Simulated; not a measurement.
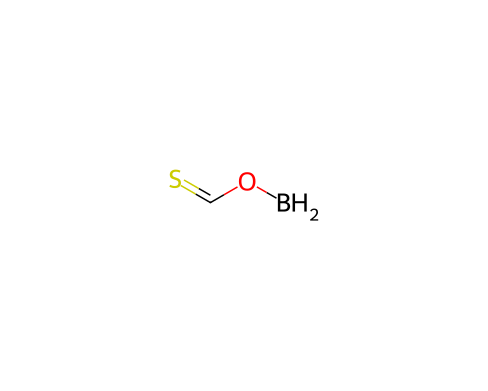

Structural formula above. The computed structure is the end point of a PBE0-D4/def2-TZVP optimisation. No frequency run is at hand to confirm it as a minimum.

Describe the 3D structure.

It has 7 atoms: 1 carbon, 3 hydrogen, 1 boron, 1 oxygen and 1 sulfur (CH₃BOS). As SMILES it reads `BOC=S`. It has no ring. Among its groups: B–H bond. The point group is C1. Coordination: 1 B trigonal planar; 1 O bent; 1 C trigonal planar.

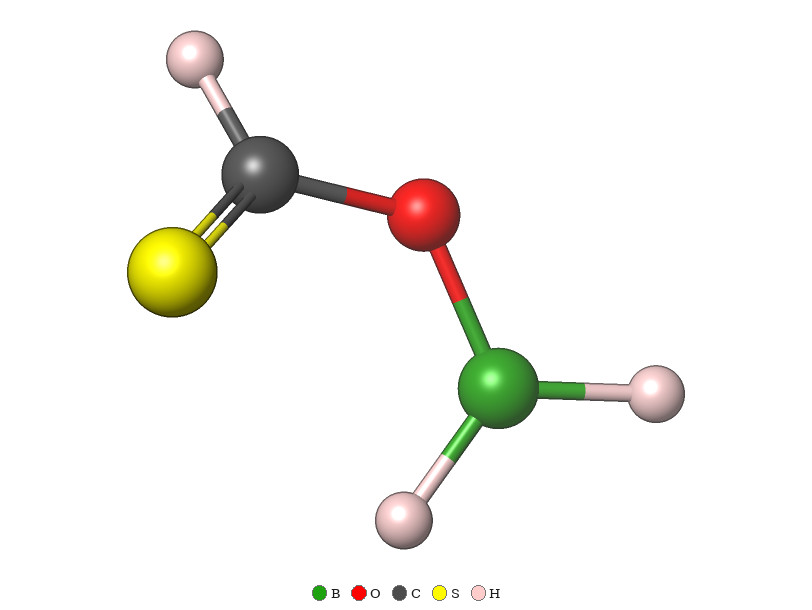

The PBE0-D4/def2-TZVP relaxation behind this (7 atoms in its input) took 44 s of wall time on 2 threads of Arm Neoverse V2. The host was shared, so the time is rough. The program was a development build.
